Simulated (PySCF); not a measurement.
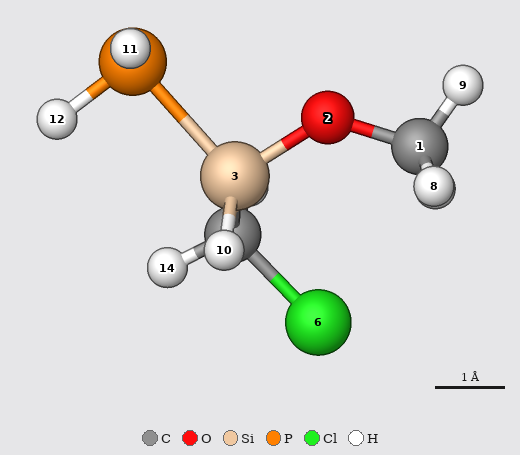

**Figure 1.** The structure as given in the input (ball-and-stick view, seen at an oblique angle; atoms are numbered from 1 in the order of the input).

# NMR shielding calculation of C2H8ClOPSi

The run: NMR shielding calculation of C2H8ClOPSi. Method and program: GIAO PBE0/6-311+G(2d,p) NMR shielding, non-relativistic, gas phase (PySCF 2.14.0).

The geometry comes from this level: GFN2-xTB. It belongs to a series of runs on one base structure; here: PBE0/6-311+G(2d,p); grid level 4. Figures and captions count atoms from 1; the log counts them from 0 in places.

### The input
```
{"job": {"kind": "nmr", "xc": "PBE0", "basis": "6-311+G(2d,p)", "pop": false, "grid": 4}, "charge": 0, "multiplicity": 1}
C     -2.061697    -0.857927    -0.109104
O     -1.188885     0.151820     0.324398
Si     0.281943     0.549168    -0.209426
P      0.831970     2.083377     1.314454
C      1.531545    -0.899679    -0.031700
Cl     1.102845    -2.236820    -1.135032
H     -1.543450    -1.813524    -0.187895
H     -2.480501    -0.602734    -1.083768
H     -2.866048    -0.936668     0.621864
H      0.279173     0.906730    -1.635274
H      0.063823     3.090891     0.763822
H      1.971498     2.495482     0.647845
H      1.525459    -1.317271     0.973909
H      2.551646    -0.613317    -0.276261
```

The first line tells a small driver script what to run in PySCF; the rest is the geometry in Å.

Hardware: 1 CPU thread, shared host.

Command:
```bash
OMP_NUM_THREADS=1 python <driver script> task.json out
```

### Log
```
coarse grid: 13096 points
cycle   1  E = -1246.7296201110  dE =  4.611e-01  |g| = 6.791e-01  |ddm| = 3.104e+00
cycle   2  E = -1246.5825834834  dE =  1.470e-01  |g| = 1.108e+00  |ddm| = 1.330e+00
cycle   3  E = -1246.8095596613  dE = -2.270e-01  |g| = 9.863e-02  |ddm| = 9.213e-01
cycle   4  E = -1246.8113154701  dE = -1.756e-03  |g| = 3.185e-02  |ddm| = 1.184e-01
cycle   5  E = -1246.8115321491  dE = -2.167e-04  |g| = 8.385e-03  |ddm| = 3.885e-02
cycle   6  E = -1246.8115472130  dE = -1.506e-05  |g| = 3.221e-03  |ddm| = 1.298e-02
cycle   7  E = -1246.8115496281  dE = -2.415e-06  |g| = 6.486e-04  |ddm| = 4.135e-03
final grid: 297824 points
cycle   8  E = -1246.8270105213  dE = -3.976e-05  |g| = 9.683e-03  |ddm| = 3.948e-02
cycle   9  E = -1246.8269941995  dE =  1.632e-05  |g| = 1.345e-02  |ddm| = 1.426e-02
cycle  10  E = -1246.8270273982  dE = -3.320e-05  |g| = 1.652e-03  |ddm| = 8.599e-03
cycle  11  E = -1246.8270279377  dE = -5.395e-07  |g| = 2.206e-04  |ddm| = 1.511e-03
cycle  12  E = -1246.8270279486  dE = -1.091e-08  |g| = 6.537e-05  |ddm| = 2.970e-04
cycle  13  E = -1246.8270279495  dE = -8.808e-10  |g| = 1.756e-05  |ddm| = 8.931e-05
```

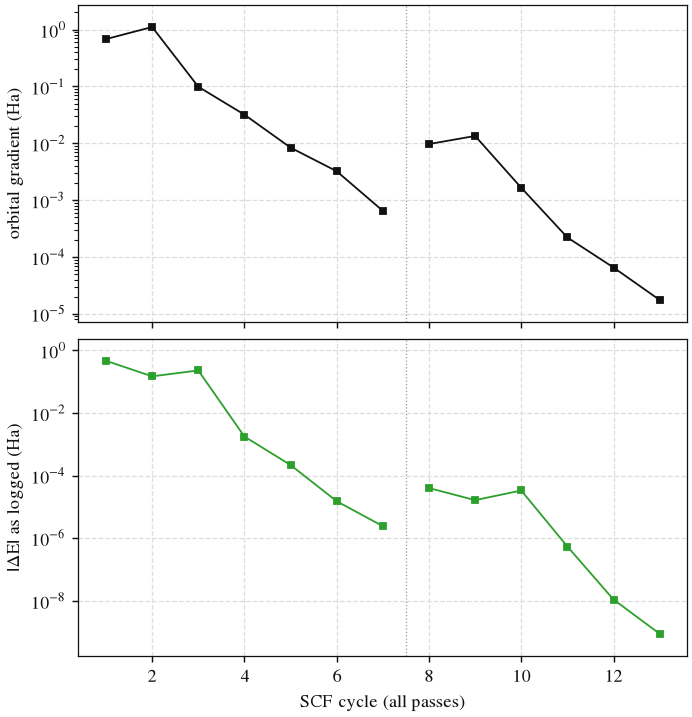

**Figure 2.** Convergence of the self-consistent field: orbital gradient and size of the energy change against the SCF cycle. The dotted line marks the change from a coarse to the final integration grid. The first 7 cycles use a coarse grid, the final grid takes over at cycle 8, and the field converges after 13 cycles in all.

```
converged SCF energy = -1246.8270279495

GIAO shielding tensors (ppm)
atom      isotropic    diamagn.    paramagn.     s11        s22        s33       span
  0 C      134.238     242.636    -108.399    107.360    108.389    186.964     79.604
  1 O      314.619     391.134     -76.515    283.475    318.105    342.276     58.801
  2 Si     342.815     876.910    -534.095    299.211    341.590    387.646     88.435
  3 P      612.157     968.658    -356.501    548.438    623.222    664.811    116.373
  4 C      151.424     245.268     -93.844    133.008    140.421    180.844     47.836
  5 Cl     911.120    1145.247    -234.127    806.998    847.337   1079.025    272.027
  6 H       27.404      29.371      -1.967     21.376     28.730     32.107     10.730
  7 H       28.113      29.439      -1.326     24.703     25.233     34.403      9.699
  8 H       28.120      29.767      -1.647     23.902     25.966     34.491     10.589
  9 H       25.834      29.282      -3.448     23.154     24.552     29.797      6.643
 10 H       30.744      30.819      -0.075     25.577     27.889     38.765     13.188
 11 H       31.234      30.879       0.355     25.821     28.593     39.287     13.466
 12 H       28.653      30.652      -2.000     23.299     28.426     34.233     10.935
 13 H       29.042      30.196      -1.154     22.590     29.406     35.130     12.541
```

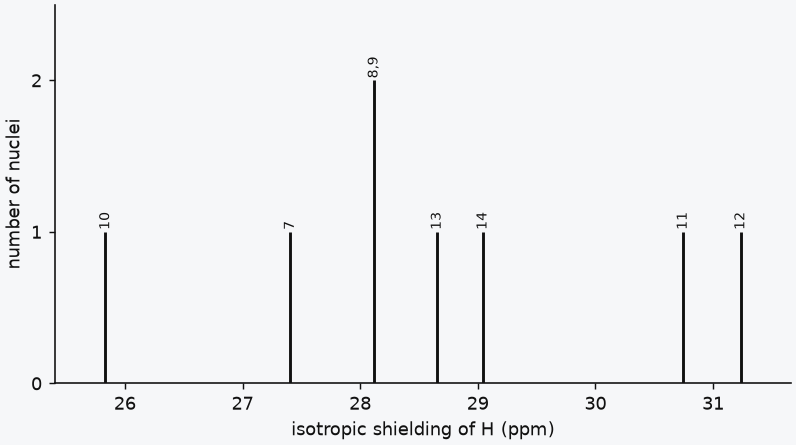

**Figure 3.** Isotropic shieldings of the hydrogen nuclei in this fixed geometry, labelled by atom number; shielding grows to the right, so chemical shift grows to the left. The least shielded is H10 (25.8 ppm), the most shielded H12 (31.2 ppm).

### Summary

- outcome: converged
- total energy: −1246.827028 hartree
- HOMO: −7.54 eV
- LUMO: −0.35 eV
- dipole moment: 0.56 D
- isotropic shielding, C: 134.2 to 151.4 ppm
- isotropic shielding, O: 314.6 ppm
- isotropic shielding, Si: 342.8 ppm
- isotropic shielding, P: 612.2 ppm
- isotropic shielding, Cl: 911.1 ppm
- wall time: 49 s
- peak memory: 0.98 GiB

### Notes

Settings chosen away from the usual ones: PBE0/6-311+G(2d,p); grid level 4.

Hardware: one thread of Arm Neoverse V2. The machine was shared with other jobs.
